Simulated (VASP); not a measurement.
# MoSe2 on 4 metals

How strongly do Au, Ag, Al and Pt bind MoSe2, and where do they put its Fermi level?

Main program and level: VASP 6.6.1; optB86b-vdW, no spin polarisation; plane waves and PAW (Mo_sv, Se), in the first sound run; inputs show where later runs differ.

## Step 1: Set-up

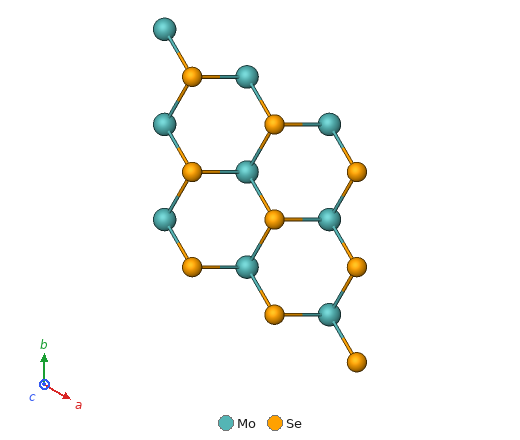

The starting structure, seen from above (molybdenum teal, selenium orange). 3×3×1 cells are drawn.

The cell holds 3 atoms: 1 Mo and 2 Se. Its edges and angles: a = 3.300 Å, b = 3.300 Å, c = 22.000 Å, α = 90.0°, β = 90.0°, γ = 120.0°. Vacuum lies along c.

## Step 2: Relax the free sheet, optB86b-vdW

The sheet sets the in-plane lattice; the metals are strained to it.

Level: optB86b-vdW, no spin polarisation; plane waves and PAW (Mo_sv, Se).

File INCAR:

```
SYSTEM = MoSe2
PREC = Accurate
ENCUT = 330
EDIFF = 1E-06
NELM = 120
ISMEAR = 0
SIGMA = 0.05
LREAL = Auto
ALGO = Normal
GGA = MK
AGGAC = 0
LUSE_VDW = .TRUE.
PARAM1 = 0.1234
PARAM2 = 1
LASPH = .TRUE.
NBANDS = 19
LORBIT = 11
LWAVE = .FALSE.
LCHARG = .FALSE.
KPAR = 16
IBRION = 2
NSW = 40
ISIF = 3
EDIFFG = -0.01
POTIM = 0.4
LATTICE_CONSTRAINTS = .TRUE. .TRUE. .FALSE.
```

File POSCAR:

```
MoSe2
1.0
    3.3000000000      0.0000000000      0.0000000000
   -1.6500000000      2.8578838325      0.0000000000
    0.0000000000      0.0000000000     22.0000000000
Mo Se
1 2
Direct
    0.3333333333      0.6666666667      0.5000000000
    0.6666666667      0.3333333333      0.4240909091
    0.6666666667      0.3333333333      0.5759090909
```

File KPOINTS:

```
Automatic mesh
0
Gamma
12 12 1
0 0 0
```

Potentials, in the order of the species: Mo_sv and Se (PBE family, release 64).

Command:

```bash
$ mpirun -np 16 vasp_std
```

Output:

```text
[banner, memory and clock lines left out]
running   16 mpi-ranks, on    1 nodes
[...]
|                                                                             |
|           W    W    AA    RRRRR   N    N  II  N    N   GGGG   !!!           |
|           W    W   A  A   R    R  NN   N  II  NN   N  G    G  !!!           |
|           W    W  A    A  R    R  N N  N  II  N N  N  G       !!!           |
|           W WW W  AAAAAA  RRRRR   N  N N  II  N  N N  G  GGG   !            |
|           WW  WW  A    A  R   R   N   NN  II  N   NN  G    G                |
|           W    W  A    A  R    R  N    N  II  N    N   GGGG   !!!           |
|                                                                             |
|     For optimal performance we recommend to set                             |
|       NCORE = 2 up to number-of-cores-per-socket                            |
|     NCORE specifies how many cores store one orbital (NPAR=cpu/NCORE).      |
|     This setting can greatly improve the performance of VASP for DFT.       |
[...]
DAV:   6    -0.138882560924E+02    0.85549E-06   -0.11367E-05   893   0.148E-02    0.365E-03
DAV:   7    -0.138882557352E+02    0.35718E-06   -0.79431E-07   537   0.605E-03
   2 F= -.13888256E+02 E0= -.13888256E+02  d E =-.705466E-03
 trial-energy change:   -0.000705  1 .order   -0.000708   -0.000903   -0.000513
 step:   2.3128(harm=  2.3128)  dis= 0.00853  next Energy=   -13.888595 (dE=-0.104E-02)
[...]
N       E                     dE             d eps       ncg     rms          rms(c)
DAV:   1    -0.138911965281E+02   -0.29404E-02   -0.97767E-02   738   0.248E+00    0.394E-01
DAV:   2    -0.138894304052E+02    0.17661E-02   -0.19719E-02   767   0.938E-01    0.190E-01
DAV:   3    -0.138886818872E+02    0.74852E-03   -0.50742E-03   770   0.329E-01    0.759E-02
DAV:   4    -0.138885887714E+02    0.93116E-04   -0.75868E-04   750   0.189E-01    0.654E-02
DAV:   5    -0.138885874555E+02    0.13159E-05   -0.40737E-05   897   0.377E-02    0.256E-02
DAV:   6    -0.138885854464E+02    0.20091E-05   -0.19386E-05   902   0.193E-02    0.480E-03
DAV:   7    -0.138885850119E+02    0.43442E-06   -0.13669E-06   532   0.797E-03
   3 F= -.13888585E+02 E0= -.13888585E+02  d E =-.103474E-02
[...]
reached required accuracy - stopping structural energy minimisation
```

Elapsed: 3.9 min, on 16 MPI ranks of AMD EPYC 7R43, shared host; peak memory 8.4 GiB.

The logs omit lines about the potential files and the build; timing stands in the text.

Parts of OUTCAR (step 2):

```text
  Total        0.0221690      0.0221690     -0.1169460      0.0000000      0.0000000      0.0000000
  in kB        0.1720886      0.1720886     -0.9078040      0.0000000      0.0000000      0.0000000
  external PRESSURE =      -0.1878756 kB  Pullay stress =       0.0000000 kB

 POSITION                                       TOTAL-FORCE (eV/Angst)
 -----------------------------------------------------------------------------------
     -0.00000      1.90027     11.00000         0.000000     -0.000000      0.000000
      1.64568      0.95013      9.32147        -0.000000      0.000000     -0.005845
      1.64568      0.95013     12.67853        -0.000000      0.000000      0.005845
 -----------------------------------------------------------------------------------
    total drift:                               -0.000001      0.000001     -0.000000

  FREE ENERGIE OF THE ION-ELECTRON SYSTEM (eV)
  ---------------------------------------------------
  free  energy   TOTEN  =       -13.8885850119 eV

  energy  without entropy=      -13.8885850119  energy(sigma->0) =      -13.88858501

 reached required accuracy - stopping structural energy minimisation

[... 3 further parts left out ...]
[key lines of the parts left out:]
E-fermi :  -1.8266
```

This run gave:

```
energy(sigma→0) of the program : -13.8886 eV
volume                         : 206.397 Å³
ionic steps                    : 3
```

## Step 3: Levels of the free sheet, optB86b-vdW

The free sheet gives its levels against the core potential of Mo.

Level: optB86b-vdW, no spin polarisation; plane waves and PAW (Mo_sv, Se).

System, named by how it was started: 2H-MoSe2 monolayer. The cell holds 9 atoms: 3 Mo and 6 Se. Cell: a = 5.701 Å, b = 5.701 Å, c = 22.000 Å, α = 90.0°, β = 90.0°, γ = 120.0°. It derives from MoSe2 (2H-MoSe2 monolayer). Vacuum lies along c.

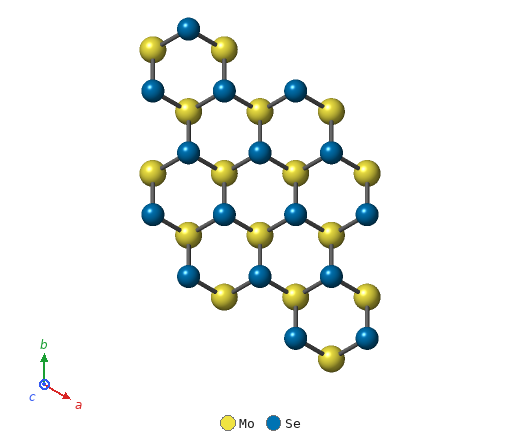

The cell at the end of this step (molybdenum yellow, selenium blue). 2×2×1 cells are drawn. Some periodic images of atoms are drawn too.

File INCAR:

```
SYSTEM = MoSe2
PREC = Normal
ENCUT = 330
EDIFF = 1E-06
NELM = 120
ISMEAR = 0
SIGMA = 0.05
LREAL = .FALSE.
ALGO = Fast
GGA = MK
AGGAC = 0
LUSE_VDW = .TRUE.
PARAM1 = 0.1234
PARAM2 = 1
LASPH = .TRUE.
NBANDS = 61
LORBIT = 11
LWAVE = .FALSE.
LCHARG = .FALSE.
KPAR = 8
NCORE = 2
IDIPOL = 3
LDIPOL = .TRUE.
DIPOL = 0.5 0.5 0.5
LVHAR = .TRUE.
LVACPOTAV = .TRUE.
NEDOS = 1500
```

File POSCAR:

```
MoSe2
1.0
    4.9370396103      2.8504011480      0.0000000000
   -4.9370396103      2.8504011480      0.0000000000
    0.0000000000      0.0000000000     22.0000000000
Mo Se
3 6
Direct
    0.3333333333      0.3333333334      0.5000000000
    0.6666666667      0.0000000000      0.5000000000
    0.0000000000      0.6666666667      0.5000000000
    0.3333333333      0.0000000000      0.4237033808
    0.6666666667      0.6666666666      0.4237033808
    0.0000000000      0.3333333333      0.4237033808
    0.3333333333      0.0000000000      0.5762966192
    0.6666666667      0.6666666666      0.5762966192
    0.0000000000      0.3333333333      0.5762966192
```

File KPOINTS:

```
Automatic mesh
0
Gamma
9 9 1
0 0 0
```

Command:

```bash
$ mpirun -np 16 vasp_std
```

Output:

```text
[banner, memory and clock lines left out]
running   16 mpi-ranks, on    1 nodes
[...]
[... a notice as in an earlier step ...]

 [... a notice as in an earlier step ...]

 LDA part: xc-table for (Slater+PW92), standard interpolation
 POSCAR, INCAR and KPOINTS ok, starting setup
[...]
entering main loop
       N       E                     dE             d eps       ncg     rms          rms(c)
DAV:   1     0.470405641611E+03    0.47041E+03   -0.31348E+04  1848   0.705E+02
DAV:   2    -0.151089811285E+01   -0.47192E+03   -0.45142E+03  1979   0.202E+02
DAV:   3    -0.438060459939E+02   -0.42295E+02   -0.41551E+02  1872   0.541E+01
DAV:   4    -0.447154041231E+02   -0.90936E+00   -0.90585E+00  1787   0.823E+00
[...]
RMM:  20    -0.416619637115E+02   -0.10518E-05   -0.22079E-07  1175   0.201E-03    0.338E-04
RMM:  21    -0.416619648042E+02   -0.10927E-05   -0.89268E-08  1113   0.157E-03    0.491E-05
RMM:  22    -0.416619650738E+02   -0.26962E-06   -0.21314E-08   760   0.763E-04
|                                                                             |
|           W    W    AA    RRRRR   N    N  II  N    N   GGGG   !!!           |
|           W    W   A  A   R    R  NN   N  II  NN   N  G    G  !!!           |
|           W    W  A    A  R    R  N N  N  II  N N  N  G       !!!           |
|           W WW W  AAAAAA  RRRRR   N  N N  II  N  N N  G  GGG   !            |
|           WW  WW  A    A  R   R   N   NN  II  N   NN  G    G                |
|           W    W  A    A  R    R  N    N  II  N    N   GGGG   !!!           |
|                                                                             |
|     Did not find any points to average over, which means that no vacuum     |
|     field-free region was found. Please increase the size of  your cell     |
|     in the dimension of the dipole correction to obtain accurate            |
|     workfunction values.                                                    |
|                                                                             |

   1 F= -.41661965E+02 E0= -.41661965E+02  d E =-.294456E-11
```

Run time: 1.9 min. Hardware: 16 MPI ranks; peak memory 7.8 GiB; 29 min of CPU time.

Parts of OUTCAR (step 3):

```text
  LATTYP: Found a hexagonal cell.
 ALAT       =     5.7008022960
 C/A-ratio  =     3.8591059394

 Subroutine GETGRP returns: Found 12 space group operations
 (whereof 12 operations were pure point group operations)

The static configuration has the point symmetry D_3h.

 Found     12 irreducible k-points:

   k-points           NKPTS =     12   k-points in BZ     NKDIM =     12   number of bands    NBANDS=     61

   dimension x,y,z NGX =    28 NGY =   28 NGZ =   98
   dimension x,y,z NGXF=    56 NGYF=   56 NGZF=  196

   ENCUT  =  330.0 eV  24.25 Ry    4.92 a.u.   8.44  8.44 32.59*2*pi/ulx,y,z

   NELECT =      78.0000    total number of electrons

 dipolmoment           0.000000      0.000000     -0.000000 electrons x Angstroem

 E-fermi :  -1.8951

 k-point     1 :       0.0000    0.0000    0.0000
  band No.  band energies     occupation
    ...
     35      -3.1996      2.00000
     36      -3.1996      2.00000
     37      -2.4587      2.00000
     38      -2.1146      2.00000
     39      -2.1146      2.00000
     40      -0.5811      0.00000
     41      -0.5811      0.00000
     42       0.4318      0.00000
     43       0.4318      0.00000
     44       0.7901      0.00000
    ...

 k-point     2 :       0.1111    0.0000    0.0000
  band No.  band energies     occupation
    ...
     35      -3.3019      2.00000
     36      -3.1086      2.00000
     37      -2.4692      2.00000
     38      -2.2281      2.00000
     39      -2.1995      2.00000
     40      -0.4714      0.00000
     41      -0.4592      0.00000
     42       0.4822      0.00000
     43       0.5200      0.00000
     44       0.6065      0.00000
    ...

Total vdW correction in eV:     11.7351326

  Total        0.0712259      0.0712259     -0.3287388      0.0000000     -0.0000000      0.0000000
  in kB        0.1842991      0.1842991     -0.8506214      0.0000000     -0.0000000      0.0000000
  external PRESSURE =      -0.1606744 kB  Pullay stress =       0.0000000 kB

  energy-cutoff  :      330.00
  volume of cell :      619.19
      direct lattice vectors                 reciprocal lattice vectors
     4.937039610  2.850401148  0.000000000     0.101275266  0.175413906  0.000000000
    -4.937039610  2.850401148  0.000000000    -0.101275266  0.175413906  0.000000000
     0.000000000  0.000000000 22.000000000     0.000000000  0.000000000  0.045454545

 POSITION                                       TOTAL-FORCE (eV/Angst)
 -----------------------------------------------------------------------------------
     -0.00000      1.90027     11.00000        -0.000000      0.000000     -0.000000
      3.29136      1.90027     11.00000        -0.000000      0.000000     -0.000000
     -3.29136      1.90027     11.00000         0.000000      0.000000     -0.000000
      1.64568      0.95013      9.32147         0.000000     -0.000000     -0.007634
      0.00000      3.80053      9.32147        -0.000000      0.000000     -0.007634
     -1.64568      0.95013      9.32147         0.000000      0.000000     -0.007634
      1.64568      0.95013     12.67853         0.000000     -0.000000      0.007634
      0.00000      3.80053     12.67853        -0.000000     -0.000000      0.007634
     -1.64568      0.95013     12.67853         0.000000      0.000000      0.007634
 -----------------------------------------------------------------------------------
    total drift:                                0.000001     -0.000041      0.000003

  FREE ENERGIE OF THE ION-ELECTRON SYSTEM (eV)
  ---------------------------------------------------
  free  energy   TOTEN  =       -41.6619650738 eV

  energy  without entropy=      -41.6619650738  energy(sigma->0) =      -41.66196507

Total vdW correction in eV:     11.7351324

 vacuum level on the upper side and lower side of the slab         3.362         3.362

 total charge
# of ion       s       p       d       tot
------------------------------------------
    1        2.273   6.181   3.944  12.398
    2        2.273   6.181   3.944  12.398
    3        2.273   6.181   3.944  12.398
    4        1.481   2.327   0.061   3.869
    5        1.481   2.327   0.061   3.869
    6        1.481   2.327   0.061   3.869
    7        1.481   2.327   0.061   3.869
    8        1.481   2.327   0.061   3.869
    9        1.481   2.327   0.061   3.869
--------------------------------------------------
tot         15.707  32.506  12.198  60.411

[... 7 further parts left out ...]
```

This run gave:

- energy(sigma→0) of the program: -41.6620 eV
- highest filled level below the vacuum, upper and lower side: 5.48, 5.48 eV

## Step 4: Relax the metal slab, optB86b-vdW

One member in full, Au: the two lower layers are held.

Level: optB86b-vdW; plane waves and PAW (Au).

System, named by how it was started: Au slab. The cell holds 16 atoms: 16 Au. Cell: a = 5.701 Å, b = 5.701 Å, c = 30.190 Å, α = 90.0°, β = 90.0°, γ = 120.0°. It derives from Au. Vacuum lies along c.

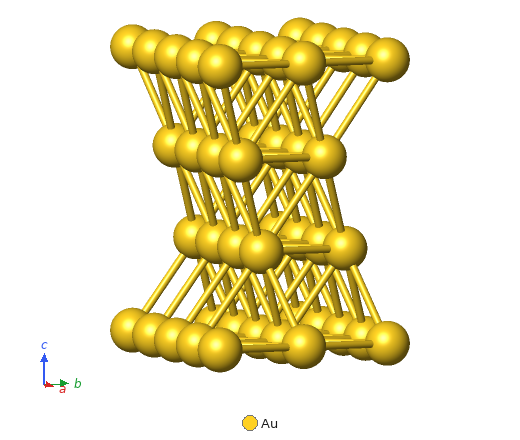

The cell at the end of this step (gold yellow). 2×1×1 cells are drawn. Some periodic images of atoms are drawn too.

File INCAR:

```
SYSTEM = Au
PREC = Normal
ENCUT = 330
EDIFF = 1E-05
NELM = 120
ISMEAR = 1
SIGMA = 0.1
LREAL = Auto
ALGO = Fast
GGA = MK
AGGAC = 0
LUSE_VDW = .TRUE.
PARAM1 = 0.1234
PARAM2 = 1
LASPH = .TRUE.
NBANDS = 109
LORBIT = 11
LWAVE = .FALSE.
LCHARG = .FALSE.
KPAR = 4
IBRION = 2
NSW = 30
ISIF = 2
EDIFFG = -0.03
POTIM = 0.4
MAXMIX = 40
IDIPOL = 3
LDIPOL = .TRUE.
DIPOL = 0.5 0.5 0.383
```

File POSCAR:

```
Au
1.0
    4.9370396100      2.8504011480      0.0000000000
   -4.9370396100      2.8504011480      0.0000000000
    0.0000000000      0.0000000000     30.1902507420
Au
16
Selective dynamics
Direct
    0.0000000000      0.0000000000      0.2649862060  F F F
    0.0000000000      0.5000000000      0.2649862060  F F F
    0.5000000000      0.0000000000      0.2649862060  F F F
    0.5000000000      0.5000000000      0.2649862060  F F F
    0.1666666670      0.3333333330      0.3437445170  F F F
    0.1666666670      0.8333333330      0.3437445170  F F F
    0.6666666670      0.3333333330      0.3437445170  F F F
    0.6666666670      0.8333333330      0.3437445170  F F F
    0.3333333330      0.1666666670      0.4225028280  T T T
    0.3333333330      0.6666666670      0.4225028280  T T T
    0.8333333330      0.1666666670      0.4225028280  T T T
    0.8333333330      0.6666666670      0.4225028280  T T T
    0.0000000000      0.0000000000      0.5012611400  T T T
    0.0000000000      0.5000000000      0.5012611400  T T T
    0.5000000000      0.0000000000      0.5012611400  T T T
    0.5000000000      0.5000000000      0.5012611400  T T T
```

File KPOINTS:

```
Automatic mesh
0
Gamma
6 6 1
0 0 0
```

Potentials, in the order of the species: Au (PBE family, release 64).

Command:

```bash
$ mpirun -np 4 vasp_std
```

Output:

```text
[banner, memory and clock lines left out]
running    4 mpi-ranks, on    1 nodes
[...]
[... a notice as in an earlier step ...]

 [... a notice as in an earlier step ...]

 LDA part: xc-table for (Slater+PW92), standard interpolation
 POSCAR, INCAR and KPOINTS ok, starting setup
[...]
entering main loop
       N       E                     dE             d eps       ncg     rms          rms(c)
DAV:   1     0.106325154896E+04    0.10633E+04   -0.59956E+04  1566   0.946E+02
DAV:   2     0.548302852691E+02   -0.10084E+04   -0.92277E+03  1852   0.233E+02
DAV:   3    -0.116197809283E+02   -0.66450E+02   -0.63861E+02  1732   0.574E+01
DAV:   4    -0.131741955029E+02   -0.15544E+01   -0.15464E+01  1884   0.893E+00
[...]
RMM:  22    -0.863352828160E+01   -0.11587E-04   -0.12457E-06   793   0.565E-03    0.799E-04
RMM:  23    -0.863353976348E+01   -0.11482E-04   -0.71063E-07   813   0.449E-03    0.587E-04
RMM:  24    -0.863354635946E+01   -0.65960E-05   -0.26914E-07   583   0.275E-03
   1 F= -.86335464E+01 E0= -.86303250E+01  d E =-.863355E+01
[... from here on, the cycles between the ionic steps are left out ...]
   2 F= -.86467898E+01 E0= -.86427994E+01  d E =-.132434E-01
   3 F= -.86591332E+01 E0= -.86534302E+01  d E =-.255869E-01
   4 F= -.86594427E+01 E0= -.86533978E+01  d E =-.258963E-01
   5 F= -.86665990E+01 E0= -.86599485E+01  d E =-.715636E-02
   6 F= -.86819417E+01 E0= -.86738609E+01  d E =-.224991E-01
   7 F= -.86879224E+01 E0= -.86776997E+01  d E =-.284797E-01
   8 F= -.86888587E+01 E0= -.86792202E+01  d E =-.294161E-01
[...]
reached required accuracy - stopping structural energy minimisation
```

Elapsed: 34 min, on 4 MPI ranks; peak memory 4 GiB.

OUTCAR, selected parts (step 4):

```text
  Total       -1.5311932     -1.5311932      1.2542598      0.0000000      0.0000000      0.0000000
  in kB       -2.8871628     -2.8871628      2.3649872      0.0000000      0.0000000      0.0000000
  external PRESSURE =      -1.1364461 kB  Pullay stress =       0.0000000 kB

 POSITION                                       TOTAL-FORCE (eV/Angst)
 -----------------------------------------------------------------------------------
      0.00000      0.00000      8.00000        -0.000000      0.000000     -0.317534
     -2.46852      1.42520      8.00000         0.000000      0.000000     -0.317534
      2.46852      1.42520      8.00000         0.000000      0.000000     -0.317534
      0.00000      2.85040      8.00000        -0.000000      0.000000     -0.317534
     -0.82284      1.42520     10.37773        -0.000000      0.000000      0.309958
     -3.29136      2.85040     10.37773         0.000000     -0.000000      0.309958
      1.64568      2.85040     10.37773         0.000000     -0.000000      0.309958
     -0.82284      4.27560     10.37773         0.000000     -0.000000      0.309958
      0.82284      1.42520     12.79233        -0.000000     -0.000000      0.006081
     -1.64568      2.85040     12.79233         0.000000     -0.000000      0.006081
      3.29136      2.85040     12.79233        -0.000000     -0.000000      0.006081
      0.82284      4.27560     12.79233         0.000000     -0.000000      0.006081
      0.00000      0.00000     15.26052        -0.000000      0.000000      0.001495
     -2.46852      1.42520     15.26052        -0.000000      0.000000      0.001495
      2.46852      1.42520     15.26052        -0.000000      0.000000      0.001495
      0.00000      2.85040     15.26052        -0.000000      0.000000      0.001495
 -----------------------------------------------------------------------------------
    total drift:                               -0.000009      0.000001      0.003341

  FREE ENERGIE OF THE ION-ELECTRON SYSTEM (eV)
  ---------------------------------------------------
  free  energy   TOTEN  =        -8.6888587307 eV

  energy  without entropy=       -8.6599431309  energy(sigma->0) =       -8.67922020

[... 1 part as in an earlier step ...]

[... 3 further parts left out ...]
[key lines of the parts left out:]
E-fermi :  -0.5663
```

Read from the output:

```
energy(sigma→0) of the program : -8.6792 eV
ionic steps                    : 8
```

(Part 1 of 3 ends here.)

[Lines on the potential files, build, host, timing and source positions are cut from VASP's logs without a mark.]

[Logs are printed without paths, hosts, clocks, repeated set-up lines and the standing remarks that a program may print on its own settings, such as how far it seeks lower states.]

[Hosts, paths, dates, database ids (printed as entryN), source tags and the programs' standing remarks are cut or masked in the printed files.]

[In band tables of VASP the shares of atoms and orbitals are scaled to a sum of 1 inside the atoms' spheres.]
